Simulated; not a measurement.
# Geometry relaxation, with input and output: SiO (part 1 of 2)

The run: geometry relaxation of SiO (slab, 8 atoms in the cell). Method and program: DFT PBE+D3(BJ), scalar-relativistic, plane waves, PAW, PAW set soft_1, no spin polarisation.

The input holds or restrains some coordinates. Forces given for the steps count only the free coordinates. Figures and captions count atoms from 1; the log counts them from 0 in places.

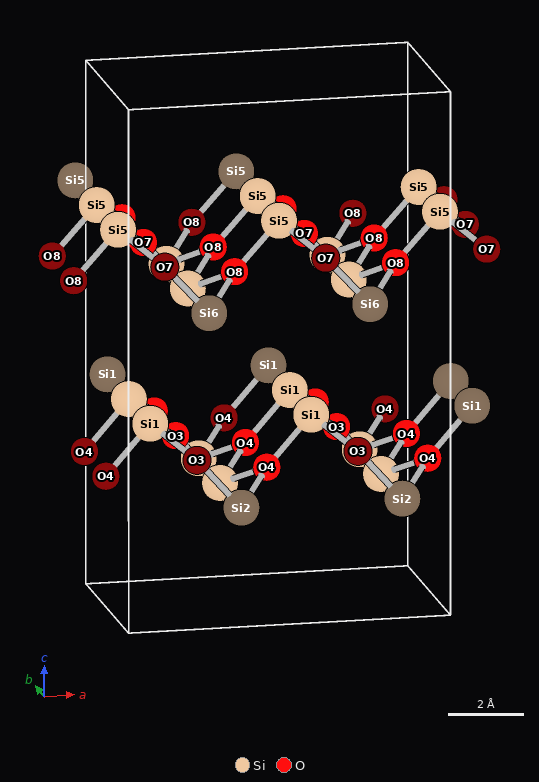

**Figure 1.** The input geometry (ball-and-stick view of the 2 × 2 repeat of the cell, with the vacuum cut short, seen slightly off an axis; neighbours outside the cell are drawn fainter; atoms are numbered from 1 in the order of the input). An atom can appear more than once, as a periodic image. Near neighbours in the periodic cell (some may lie outside the picture): Si has 3 O at 1.82 to 1.85 Å; O has 3 Si at 1.82 to 1.85 Å.

**Input**
```yaml
crystal:
  lattice:
    - [4.4348254913, 0.0, 0.0]
    - [0.0, 2.6747396557, 0.0]
    - [0.0, 0.0, 21.7143781019]
  atoms:
    - { symbol: Si, position: [0.1679831018, 0.25, 0.3046930841] }
    - { symbol: Si, position: [0.6679831018, 0.75, 0.2072359604] }
    - { symbol: O, position: [0.3920168982, 0.75, 0.2710695626] }
    - { symbol: O, position: [-0.1079831018, 0.25, 0.2406367215] }
    - { symbol: Si, position: [-0.0320168982, 0.25, 0.5555877799] }
    - { symbol: Si, position: [0.4679831018, 0.75, 0.4587354653] }
    - { symbol: O, position: [0.1920168982, 0.75, 0.5208980597] }
    - { symbol: O, position: [-0.3079831018, 0.25, 0.4934883872] }
basis:
  ecutwfc: 420
kpoints:
  mp_grid: { grid: [6, 10, 1] }
hamiltonian:
  xc: pbe
  pseudopotentials: { kind: paw, paw: { folder: soft_1 } }
  dispersion: d3bj
scf:
  occupations: { method: gaussian, width: 0.05 }
output:
  forces: true
  eigenvalues: true
  write_density: true
  write_potential: true
  elf: true
  volumetric_format: npy
relax:
  adjacent_minimum: "off"
  f_tol: 0.003
  max_steps: 20
  constraints: [{ site: 1 }, { sites: [0, 2, 3, 4, 5, 6, 7], fix: xy }]
efield:
  axis: 3
  dipole_correction: true
  ramp_width: 0.04
```

Command:
```bash
dft run input.yaml --threads 1 --pin off --max-ram 3072MiB --backend cpu --events-out ev --progress --plain --runs-dir out
```

**Output**
```
Engine: dft, x86_64-unknown-linux-gnu
Pseudopotentials: kind: paw
Pseudopotential: Si, paw, valence charge 4, recommended cutoff 420 eV (normal), [file]
Pseudopotential: O, paw, valence charge 6, recommended cutoff 420 eV (normal), [file]
Functional definition: PBE
  parameter kappa = 0.804
  parameter beta = 0.06672455060314922
  exchange = pbe_x(kappa = kappa, mu = beta*pi^2/3)
  correlation = pbe_c(beta = beta)
Crystal: 8 atoms, lattice volume = 257.576 Å³
Basis set: ecut = 420 eV, 5095 PW (Γ), exchange–correlation on 60×36×300 points (8 copies of the dense FFT grid, shifted against one another)
Bands: 28, of which v1, the nominal top of the filled ones, is band 20 counted from 1 (19 counted from 0)
Symmetry: 2 space group operations
Space group: Pm (ITA 6), of the structure as read, at distance tolerance 6.4e-5 Å
k-points: 24 of 60 (time reversal used)
Non-local potential: Si, projectors of the file, l = 0: 2, l = 1: 2, l = 2: 1
Non-local potential: O, projectors of the file, l = 0: 2, l = 1: 2, l = 2: 1
PAW form: soft (Blöchl's): semilocal exchange-correlation on the pseudo side does not see the compensation charge
PAW one-centre angular grid: Si, 110 points (default); XC on 64 Gauss nodes
PAW one-centre angular grid: O, 110 points (default); XC on 64 Gauss nodes
Initial density: superposition of atomic densities (neutral atoms: chi_scale 0, normalization atom)
Initial wavefunctions: pseudopotential atomic-orbital guess
Functional: x = pbe(κ = 0.804, μ = 0.2195149727645171), c = pbe(β = 0.06672455060314922)
SCF iter   1: F=—  HF=-4819.502752 eV  |F-HF|=—  |Δ(HF+E_count)|=         —  Δρ=8.60e-2  dr2=1.76e1  ethr=3.10e-3  p=-0.000 e·Å  D=-3.81e-7 V/Å  ΔV_dip=0.00 eV  dr2_dipole=9.40e-4  V_vac-E_F(+/−)=5.75/5.75 eV  ⟨swp⟩=10.2  Hψ=4404  notcnv=0
efield: sawtooth ramp at fractional position 0.8614 (placed from the atoms, in the widest stretch of the axis that holds none; the zero of the levels goes with the place), width 0.0400; the density the first Hamiltonian is built on has a dipole p = -0.000 e·Å; the dipole correction subtracts the counter field D = -3.81e-7 V/Å, which shifts the + side's vacuum level by +0.00 eV against the − side's; the planar-averaged density in the ramp window peaks in size at 1.5e-6 e/Å³
preconditioner: auto → Resta (q_TF=auto, 2.000 Å⁻¹)  ε∞=2.4  [insulator: Δε(μ)=1.338 eV  Ē_g=11.206 eV  σ=0.050 eV  W_gap=1.00  n_scr=30 (ndim 8)  ℏωp=13.1 eV  f_vac=0.477  D(μ)=0.00/eV (n_scr^D=0)  ε∞_Penn≈2.4  vacuum switching on, ρ_ref=9.1e-3 e/Å³]
SCF iter   2: F=—  HF=-4815.148927 eV  |F-HF|=—  |Δ(HF+E_count)|=    4.35e0  Δρ=3.75e-2  dr2=1.83e0  ethr=3.10e-3  p=0.012 e·Å  D=8.38e-3 V/Å  ΔV_dip=-0.18 eV  dr2_dipole=4.30e-5  V_vac-E_F(+/−)=4.69/4.87 eV  ⟨swp⟩=4.2  Hψ=2019  notcnv=0  defer=86
SCF iter   3: F=—  HF=-4814.787460 eV  |F-HF|=—  |Δ(HF+E_count)|=   3.61e-1  Δρ=1.34e-2  dr2=2.93e-1  ethr=3.10e-3  p=0.010 e·Å  D=7.06e-3 V/Å  ΔV_dip=-0.15 eV  dr2_dipole=3.51e-5  V_vac-E_F(+/−)=4.86/5.01 eV  ⟨swp⟩=2.6  Hψ=1334  notcnv=0  defer=89
SCF iter   4: F=—  HF=-4814.769550 eV  |F-HF|=—  |Δ(HF+E_count)|=   1.79e-2  Δρ=1.38e-3  dr2=7.13e-3  ethr=7.33e-4  p=0.017 e·Å  D=1.17e-2 V/Å  ΔV_dip=-0.25 eV  dr2_dipole=2.95e-4  V_vac-E_F(+/−)=4.58/4.83 eV  ⟨swp⟩=2.8  Hψ=1069  notcnv=0  defer=89
SCF iter   5: F=—  HF=-4814.770210 eV  |F-HF|=—  |Δ(HF+E_count)|=   6.60e-4  Δρ=5.28e-4  dr2=1.32e-3  ethr=1.78e-5  p=0.009 e·Å  D=6.30e-3 V/Å  ΔV_dip=-0.14 eV  dr2_dipole=2.38e-4  V_vac-E_F(+/−)=4.63/4.77 eV  ⟨swp⟩=2.3  Hψ=1083  notcnv=0  defer=89
SCF iter   6: F=—  HF=-4814.770323 eV  |F-HF|=—  |Δ(HF+E_count)|=   1.13e-4  Δρ=2.46e-4  dr2=2.91e-4  ethr=3.31e-6  p=0.015 e·Å  D=1.03e-2 V/Å  ΔV_dip=-0.22 eV  dr2_dipole=7.50e-5  V_vac-E_F(+/−)=4.59/4.82 eV  ⟨swp⟩=2.1  Hψ=1033  notcnv=0  defer=89
SCF iter   7: F=—  HF=-4814.770394 eV  |F-HF|=—  |Δ(HF+E_count)|=   7.13e-5  Δρ=1.34e-4  dr2=8.26e-5  ethr=7.26e-7  p=0.012 e·Å  D=8.77e-3 V/Å  ΔV_dip=-0.19 eV  dr2_dipole=5.64e-8  V_vac-E_F(+/−)=4.60/4.79 eV  ⟨swp⟩=2.5  Hψ=1044  notcnv=0  defer=86
SCF iter   8: F=—  HF=-4814.770541 eV  |F-HF|=—  |Δ(HF+E_count)|=   1.48e-4  Δρ=3.12e-5  dr2=4.16e-6  ethr=2.06e-7  p=0.013 e·Å  D=8.93e-3 V/Å  ΔV_dip=-0.19 eV  dr2_dipole=3.04e-7  V_vac-E_F(+/−)=4.60/4.80 eV  ⟨swp⟩=2.5  Hψ=961  notcnv=0  defer=86
SCF iter   9: F=—  HF=-4814.770543 eV  |F-HF|=—  |Δ(HF+E_count)|=   1.98e-6  Δρ=1.06e-5  dr2=4.54e-7  ethr=1.04e-8  p=0.013 e·Å  D=8.84e-3 V/Å  ΔV_dip=-0.19 eV  dr2_dipole=5.71e-10  V_vac-E_F(+/−)=4.60/4.79 eV  ⟨swp⟩=2.2  Hψ=943  notcnv=0  defer=86
SCF iter  10: F=-4814.770544 eV  HF=-4814.770544 eV  |F-HF|=6.44e-8  |Δ(HF+E_count)|=   2.58e-7  Δρ=4.77e-6  dr2=9.22e-8  ethr=5.62e-10  p=0.013 e·Å  D=8.85e-3 V/Å  ΔV_dip=-0.19 eV  dr2_dipole=5.42e-10  V_vac-E_F(+/−)=4.60/4.79 eV  ⟨swp⟩=22.1  Hψ=7036  notcnv=0
SCF 1 converged in 10 iterations: F = -4814.770544 eV  dr2 = 9.22e-8
  greatest PAW one-centre occupation: 0.865 electrons in one spin orbital (limit 2), on the O atom at site 7 (counted from 0), in its partial waves of l = 0
relax step   1: F+E_penalty+E_count = -4814.77054366 eV  Δ(F+E_penalty+E_count) = +0.000e0 eV  max|allowed force component| = 8.142e-2 eV/Å  Δτ_max = 0.0000 Å  (10 SCF iters, dr2 threshold 2.25e-7 eV, accepted)
Initial density: handed on by an earlier stage of this run
Initial wavefunctions: those handed on with the density
iter 1 solved again at ethr=7.61e-4 eV; its pass at ethr=3.10e-3 eV (dr2=3.04e-1 eV) is discarded
SCF iter   1: F=—  HF=-4814.873274 eV  |F-HF|=—  |Δ(HF+E_count)|=         —  Δρ=1.31e-2  dr2=3.05e-1  ethr=7.61e-4  p=0.013 e·Å  D=8.85e-3 V/Å  ΔV_dip=-0.19 eV  dr2_dipole=3.25e-4  V_vac-E_F(+/−)=4.57/4.76 eV  ⟨swp⟩=1.2  Hψ=3565  notcnv=0  defer=81
efield: sawtooth ramp at fractional position 0.8614 (handed on by an earlier solve), width 0.0400; the density the first Hamiltonian is built on has a dipole p = 0.013 e·Å; the dipole correction subtracts the counter field D = 8.85e-3 V/Å, which shifts the + side's vacuum level by -0.19 eV against the − side's; the planar-averaged density in the ramp window peaks in size at 3.8e-7 e/Å³
preconditioner: auto → Resta (q_TF=auto, 2.000 Å⁻¹)  ε∞=2.7  [insulator: Δε(μ)=1.039 eV  Ē_g=9.994 eV  σ=0.050 eV  W_gap=1.00  n_scr=30 (ndim 8)  ℏωp=13.1 eV  f_vac=0.504  D(μ)=0.00/eV (n_scr^D=0)  ε∞_Penn≈2.7  vacuum switching on, ρ_ref=7.2e-3 e/Å³]
SCF iter   2: F=—  HF=-4814.802799 eV  |F-HF|=—  |Δ(HF+E_count)|=   7.05e-2  Δρ=6.33e-3  dr2=6.07e-2  ethr=7.61e-4  p=0.017 e·Å  D=1.20e-2 V/Å  ΔV_dip=-0.26 eV  dr2_dipole=1.10e-4  V_vac-E_F(+/−)=4.51/4.77 eV  ⟨swp⟩=2.0  Hψ=1062  notcnv=0  defer=81
SCF iter   3: F=—  HF=-4814.798637 eV  |F-HF|=—  |Δ(HF+E_count)|=   4.16e-3  Δρ=2.62e-3  dr2=1.47e-2  ethr=1.52e-4  p=0.008 e·Å  D=5.34e-3 V/Å  ΔV_dip=-0.12 eV  dr2_dipole=3.83e-4  V_vac-E_F(+/−)=4.64/4.75 eV  ⟨swp⟩=2.0  Hψ=1167  notcnv=0  defer=85
SCF iter   4: F=—  HF=-4814.796290 eV  |F-HF|=—  |Δ(HF+E_count)|=   2.35e-3  Δρ=6.84e-4  dr2=7.05e-4  ethr=3.68e-5  p=0.013 e·Å  D=9.17e-3 V/Å  ΔV_dip=-0.20 eV  dr2_dipole=2.70e-6  V_vac-E_F(+/−)=4.57/4.76 eV  ⟨swp⟩=2.0  Hψ=1237  notcnv=0  defer=89
SCF iter   5: F=—  HF=-4814.796492 eV  |F-HF|=—  |Δ(HF+E_count)|=   2.02e-4  Δρ=2.30e-4  dr2=1.48e-4  ethr=1.76e-6  p=0.013 e·Å  D=8.94e-3 V/Å  ΔV_dip=-0.19 eV  dr2_dipole=5.82e-7  V_vac-E_F(+/−)=4.57/4.76 eV  ⟨swp⟩=2.0  Hψ=1084  notcnv=0  defer=89
SCF iter   6: F=—  HF=-4814.796653 eV  |F-HF|=—  |Δ(HF+E_count)|=   1.61e-4  Δρ=5.95e-5  dr2=9.48e-6  ethr=3.71e-7  p=0.013 e·Å  D=8.79e-3 V/Å  ΔV_dip=-0.19 eV  dr2_dipole=5.66e-8  V_vac-E_F(+/−)=4.57/4.76 eV  ⟨swp⟩=2.0  Hψ=986  notcnv=0  defer=89
SCF iter   7: F=—  HF=-4814.796659 eV  |F-HF|=—  |Δ(HF+E_count)|=   5.60e-6  Δρ=1.97e-5  dr2=1.35e-6  ethr=2.37e-8  p=0.013 e·Å  D=8.90e-3 V/Å  ΔV_dip=-0.19 eV  dr2_dipole=1.40e-7  V_vac-E_F(+/−)=4.57/4.76 eV  ⟨swp⟩=2.0  Hψ=1043  notcnv=0  defer=89
SCF iter   8: F=-4814.796659 eV  HF=-4814.796659 eV  |F-HF|=1.56e-7  |Δ(HF+E_count)|=   2.55e-7  Δρ=7.93e-6  dr2=2.93e-7  ethr=1.04e-9  p=0.013 e·Å  D=8.82e-3 V/Å  ΔV_dip=-0.19 eV  dr2_dipole=1.15e-8  V_vac-E_F(+/−)=4.57/4.76 eV  ⟨swp⟩=20.8  Hψ=6768  notcnv=0
SCF 2 converged in 8 iterations: F = -4814.796659 eV  dr2 = 2.93e-7
[... from here on the iterations of each SCF are left out, up to the last one ...]
relax step   2: F+E_penalty+E_count = -4814.79665872 eV  Δ(F+E_penalty+E_count) = -2.612e-2 eV  max|allowed force component| = 5.250e-2 eV/Å  Δτ_max = 0.1941 Å  (8 SCF iters, dr2 threshold 4.14e-7 eV, accepted)
efield: sawtooth ramp at fractional position 0.8614 (handed on by an earlier solve), width 0.0400; the density the first Hamiltonian is built on has a dipole p = 0.013 e·Å; the dipole correction subtracts the counter field D = 8.82e-3 V/Å, which shifts the + side's vacuum level by -0.19 eV against the − side's; the planar-averaged density in the ramp window peaks in size at 1.8e-6 e/Å³
preconditioner: auto → Resta (q_TF=auto, 2.000 Å⁻¹)  ε∞=2.7  [insulator: Δε(μ)=0.944 eV  Ē_g=10.004 eV  σ=0.050 eV  W_gap=1.00  n_scr=30 (ndim 8)  ℏωp=13.1 eV  f_vac=0.513  D(μ)=0.00/eV (n_scr^D=0)  ε∞_Penn≈2.7  vacuum switching on, ρ_ref=7.3e-3 e/Å³]
SCF 3 converged in 9 iterations: F = -4814.823648 eV  dr2 = 8.83e-9
relax step   3: F+E_penalty+E_count = -4814.82364763 eV  Δ(F+E_penalty+E_count) = -2.699e-2 eV  max|allowed force component| = 8.904e-2 eV/Å  Δτ_max = 0.1946 Å  (9 SCF iters, dr2 threshold 1.72e-7 eV, accepted)
efield: sawtooth ramp at fractional position 0.8614 (handed on by an earlier solve), width 0.0400; the density the first Hamiltonian is built on has a dipole p = 0.012 e·Å; the dipole correction subtracts the counter field D = 8.55e-3 V/Å, which shifts the + side's vacuum level by -0.19 eV against the − side's; the planar-averaged density in the ramp window peaks in size at 1.7e-6 e/Å³
preconditioner: auto → Resta (q_TF=auto, 2.000 Å⁻¹)  ε∞=2.7  [insulator: Δε(μ)=0.886 eV  Ē_g=10.023 eV  σ=0.050 eV  W_gap=1.00  n_scr=30 (ndim 8)  ℏωp=13.1 eV  f_vac=0.522  D(μ)=0.00/eV (n_scr^D=0)  ε∞_Penn≈2.7  vacuum switching on, ρ_ref=7.3e-3 e/Å³]
SCF 4 converged in 7 iterations: F = -4814.851763 eV  dr2 = 2.88e-6
relax step   4: F+E_penalty+E_count = -4814.85176346 eV  Δ(F+E_penalty+E_count) = -2.812e-2 eV  max|allowed force component| = 1.420e-1 eV/Å  Δτ_max = 0.1941 Å  (7 SCF iters, dr2 threshold 3.30e-6 eV, accepted)
efield: sawtooth ramp at fractional position 0.8614 (handed on by an earlier solve), width 0.0400; the density the first Hamiltonian is built on has a dipole p = 0.011 e·Å; the dipole correction subtracts the counter field D = 7.95e-3 V/Å, which shifts the + side's vacuum level by -0.17 eV against the − side's; the planar-averaged density in the ramp window peaks in size at 6.5e-7 e/Å³
preconditioner: auto → Resta (q_TF=auto, 2.000 Å⁻¹)  ε∞=2.7  [insulator: Δε(μ)=0.778 eV  Ē_g=10.050 eV  σ=0.050 eV  W_gap=1.00  n_scr=30 (ndim 8)  ℏωp=13.1 eV  f_vac=0.531  D(μ)=0.00/eV (n_scr^D=0)  ε∞_Penn≈2.7  vacuum switching on, ρ_ref=7.3e-3 e/Å³]
SCF 5 converged in 6 iterations: F = -4814.880008 eV  dr2 = 1.34e-5
relax step   5: F+E_penalty+E_count = -4814.88000836 eV  Δ(F+E_penalty+E_count) = -2.824e-2 eV  max|allowed force component| = 1.809e-1 eV/Å  Δτ_max = 0.1935 Å  (6 SCF iters, dr2 threshold 2.02e-5 eV, accepted)
efield: sawtooth ramp at fractional position 0.8614 (handed on by an earlier solve), width 0.0400; the density the first Hamiltonian is built on has a dipole p = 0.009 e·Å; the dipole correction subtracts the counter field D = 6.65e-3 V/Å, which shifts the + side's vacuum level by -0.14 eV against the − side's; the planar-averaged density in the ramp window peaks in size at 1.7e-6 e/Å³
preconditioner: auto → Resta (q_TF=auto, 2.000 Å⁻¹)  ε∞=2.7  [insulator: Δε(μ)=0.568 eV  Ē_g=10.089 eV  σ=0.050 eV  W_gap=1.00  n_scr=30 (ndim 8)  ℏωp=13.1 eV  f_vac=0.540  D(μ)=0.00/eV (n_scr^D=0)  ε∞_Penn≈2.7  vacuum switching on, ρ_ref=7.4e-3 e/Å³]
SCF 6 converged in 7 iterations: F = -4814.904663 eV  dr2 = 6.98e-6
relax step   6: F+E_penalty+E_count = -4814.90466328 eV  Δ(F+E_penalty+E_count) = -2.465e-2 eV  max|allowed force component| = 1.406e-1 eV/Å  Δτ_max = 0.1955 Å  (7 SCF iters, dr2 threshold 3.27e-5 eV, accepted)
efield: sawtooth ramp at fractional position 0.8614 (handed on by an earlier solve), width 0.0400; the density the first Hamiltonian is built on has a dipole p = 0.013 e·Å; the dipole correction subtracts the counter field D = 8.90e-3 V/Å, which shifts the + side's vacuum level by -0.19 eV against the − side's; the planar-averaged density in the ramp window peaks in size at 7.1e-7 e/Å³
preconditioner: auto → Resta (q_TF=auto, 2.000 Å⁻¹)  ε∞=2.7  [insulator: Δε(μ)=0.388 eV  Ē_g=10.170 eV  σ=0.050 eV  W_gap=1.00  n_scr=30 (ndim 8)  ℏωp=13.1 eV  f_vac=0.548  D(μ)=0.00/eV (n_scr^D=0)  ε∞_Penn≈2.7  vacuum switching on, ρ_ref=7.5e-3 e/Å³]
SCF 7 converged in 7 iterations: F = -4814.908823 eV  dr2 = 4.11e-6
relax step   7: F+E_penalty+E_count = -4814.90882269 eV  Δ(F+E_penalty+E_count) = -4.159e-3 eV  max|allowed force component| = 1.337e-1 eV/Å  Δτ_max = 0.1950 Å  (7 SCF iters, dr2 threshold 1.19e-5 eV, accepted)
efield: sawtooth ramp at fractional position 0.8614 (handed on by an earlier solve), width 0.0400; the density the first Hamiltonian is built on has a dipole p = 0.019 e·Å; the dipole correction subtracts the counter field D = 1.35e-2 V/Å, which shifts the + side's vacuum level by -0.29 eV against the − side's; the planar-averaged density in the ramp window peaks in size at 1.3e-6 e/Å³
preconditioner: auto → Resta (q_TF=auto, 2.000 Å⁻¹)  ε∞=2.7  [insulator: Δε(μ)=0.454 eV  Ē_g=10.085 eV  σ=0.050 eV  W_gap=1.00  n_scr=30 (ndim 8)  ℏωp=13.1 eV  f_vac=0.542  D(μ)=0.00/eV (n_scr^D=0)  ε∞_Penn≈2.7  vacuum switching on, ρ_ref=7.4e-3 e/Å³]
SCF 8 converged in 6 iterations: F = -4814.909530 eV  dr2 = 4.36e-6
relax step   8: F+E_penalty+E_count = -4814.90952962 eV  Δ(F+E_penalty+E_count) = -7.069e-4 eV  max|allowed force component| = 1.875e-1 eV/Å  Δτ_max = 0.0735 Å  (6 SCF iters, dr2 threshold 1.08e-5 eV, accepted)
efield: sawtooth ramp at fractional position 0.8614 (handed on by an earlier solve), width 0.0400; the density the first Hamiltonian is built on has a dipole p = 0.020 e·Å; the dipole correction subtracts the counter field D = 1.41e-2 V/Å, which shifts the + side's vacuum level by -0.31 eV against the − side's; the planar-averaged density in the ramp window peaks in size at 1.7e-6 e/Å³
preconditioner: auto → Resta (q_TF=auto, 2.000 Å⁻¹)  ε∞=2.7  [insulator: Δε(μ)=0.478 eV  Ē_g=10.099 eV  σ=0.050 eV  W_gap=1.00  n_scr=30 (ndim 8)  ℏωp=13.1 eV  f_vac=0.543  D(μ)=0.00/eV (n_scr^D=0)  ε∞_Penn≈2.7  vacuum switching on, ρ_ref=7.4e-3 e/Å³]
SCF 9 converged in 5 iterations: F = -4814.911951 eV  dr2 = 2.74e-6
relax step   9: F+E_penalty+E_count = -4814.91195144 eV  Δ(F+E_penalty+E_count) = -2.422e-3 eV  max|allowed force component| = 4.621e-2 eV/Å  Δτ_max = 0.0148 Å  (5 SCF iters, dr2 threshold 3.18e-5 eV, accepted)
efield: sawtooth ramp at fractional position 0.8614 (handed on by an earlier solve), width 0.0400; the density the first Hamiltonian is built on has a dipole p = 0.019 e·Å; the dipole correction subtracts the counter field D = 1.32e-2 V/Å, which shifts the + side's vacuum level by -0.29 eV against the − side's; the planar-averaged density in the ramp window peaks in size at 1.6e-6 e/Å³
preconditioner: auto → Resta (q_TF=auto, 2.000 Å⁻¹)  ε∞=2.7  [insulator: Δε(μ)=0.466 eV  Ē_g=10.107 eV  σ=0.050 eV  W_gap=1.00  n_scr=30 (ndim 8)  ℏωp=13.1 eV  f_vac=0.543  D(μ)=0.00/eV (n_scr^D=0)  ε∞_Penn≈2.7  vacuum switching on, ρ_ref=7.4e-3 e/Å³]
SCF 10 converged in 6 iterations: F = -4814.912166 eV  dr2 = 3.26e-8
relax step  10: F+E_penalty+E_count = -4814.91216620 eV  Δ(F+E_penalty+E_count) = -2.148e-4 eV  max|allowed force component| = 1.644e-3 eV/Å  Δτ_max = 0.0051 Å  (6 SCF iters, dr2 threshold 1.33e-7 eV, accepted)
iter 1 solved again at ethr=8.30e-11 eV; its pass at ethr=3.10e-3 eV (dr2=3.32e-8 eV) is discarded
SCF iter   1: F=—  HF=-4814.911986 eV  |F-HF|=—  |Δ(HF+E_count)|=         —  Δρ=3.68e-6  dr2=3.31e-8  ethr=8.30e-11  p=0.019 e·Å  D=1.32e-2 V/Å  ΔV_dip=-0.29 eV  dr2_dipole=3.48e-10  V_vac-E_F(+/−)=4.48/4.77 eV  ⟨swp⟩=1.0  Hψ=1920  notcnv=0
efield: sawtooth ramp at fractional position 0.8614 (handed on by an earlier solve), width 0.0400; the density the first Hamiltonian is built on has a dipole p = 0.019 e·Å; the dipole correction subtracts the counter field D = 1.32e-2 V/Å, which shifts the + side's vacuum level by -0.29 eV against the − side's; the planar-averaged density in the ramp window peaks in size at 1.5e-6 e/Å³
preconditioner: auto → Resta (q_TF=auto, 2.000 Å⁻¹)  ε∞=2.7  [insulator: Δε(μ)=0.468 eV  Ē_g=10.104 eV  σ=0.050 eV  W_gap=1.00  n_scr=30 (ndim 8)  ℏωp=13.1 eV  f_vac=0.543  D(μ)=0.00/eV (n_scr^D=0)  ε∞_Penn≈2.7  vacuum switching on, ρ_ref=7.4e-3 e/Å³]
SCF iter   2: F=—  HF=-4814.912166 eV  |F-HF|=—  |Δ(HF+E_count)|=   1.80e-4  Δρ=2.00e-6  dr2=8.90e-9  ethr=2.25e-11  p=0.019 e·Å  D=1.32e-2 V/Å  ΔV_dip=-0.29 eV  dr2_dipole=8.45e-10  V_vac-E_F(+/−)=4.48/4.77 eV  ⟨swp⟩=8.6  Hψ=5085  notcnv=0
SCF iter   3: F=-4814.912166 eV  HF=-4814.912166 eV  |F-HF|=8.36e-10  |Δ(HF+E_count)|=   2.44e-9  Δρ=1.11e-6  dr2=3.88e-9  ethr=2.22e-11  p=0.019 e·Å  D=1.32e-2 V/Å  ΔV_dip=-0.29 eV  dr2_dipole=6.74e-10  V_vac-E_F(+/−)=4.48/4.77 eV  ⟨swp⟩=7.5  Hψ=4448  notcnv=0
SCF 11 converged in 3 iterations: F = -4814.912166 eV  dr2 = 3.88e-9
relax step  11: F+E_penalty+E_count = -4814.91216621 eV  Δ(F+E_penalty+E_count) = -1.291e-8 eV  max|allowed force component| = 1.553e-3 eV/Å  Δτ_max = 0.0000 Å  (3 SCF iters, accepted)
```

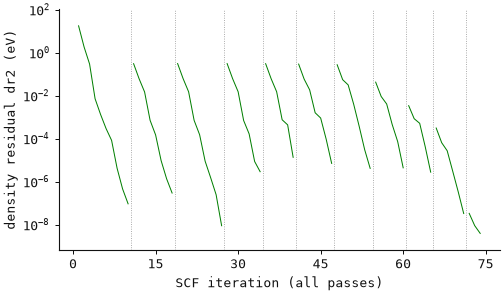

**Figure 2.** Convergence of the self-consistent field: density residual dr2 against the SCF iteration. The dotted lines part the SCF passes of the relaxation: geometry steps, rejected trials and re-solves on a re-selected basis. The 11 passes take 3 to 10 iterations each, 74 in all.

Run time: the PBE+D3(BJ) relaxation behind this (8 atoms in its input) took 79 s of wall time on one thread of AMD EPYC 9R45 (Zen 5), with a peak memory of 0.53 GiB. The host was shared, and the program was a development build.
